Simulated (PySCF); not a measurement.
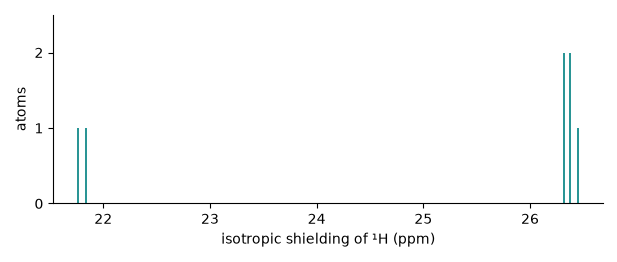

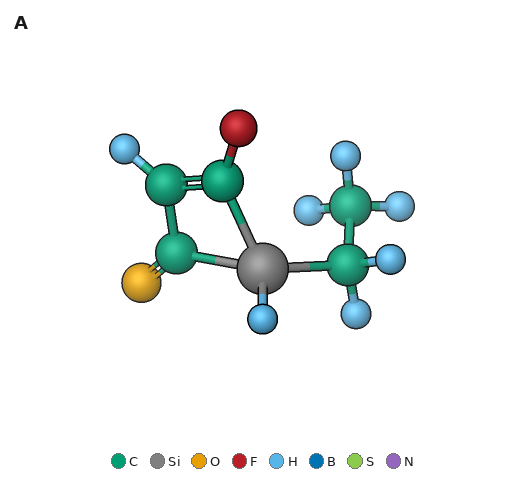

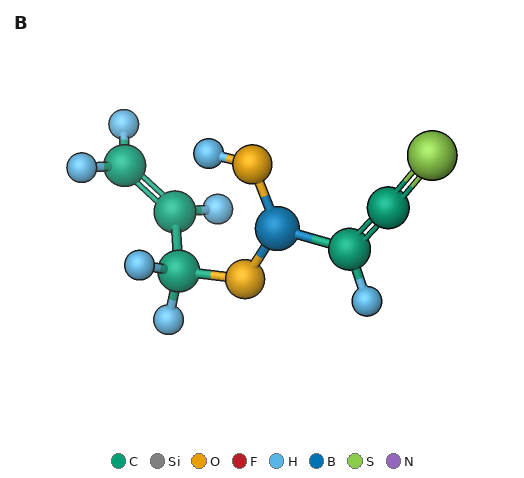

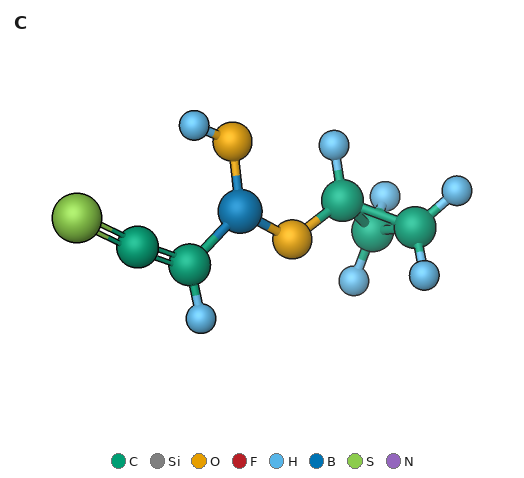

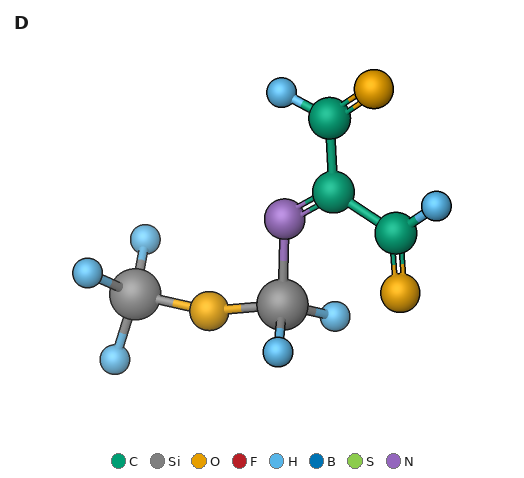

The sticks are computed shieldings of one of the molecules, for one fixed geometry (GFN2-xTB) with near-equal lines merged to their mean. Low shielding means a high chemical shift. Method: GIAO PBE0/pcSseg-1 NMR shielding, non-relativistic, gas phase (PySCF 2.14.0).

**Which molecule gives this pattern?**

D, `O=CC(C=O)=N[SiH2]O[SiH3]`. Its 7 H atoms give lines at 21.76, 21.84, 26.32 (2 atoms), 26.38 (2 atoms), 26.45 ppm.

The geometry is semi-empirical. Around B, Si such bond lengths and angles can be off by a tenth of an ångström or more and by several degrees, and values that hang on the shape move with them.

Timing: 4 timed runs behind this (PBE0/pcSseg-1 NMR shielding; inputs of 15 to 16 atoms) took 25 to 40 s of wall time each, on one thread of Arm Neoverse V2. The hosts were shared with other jobs.
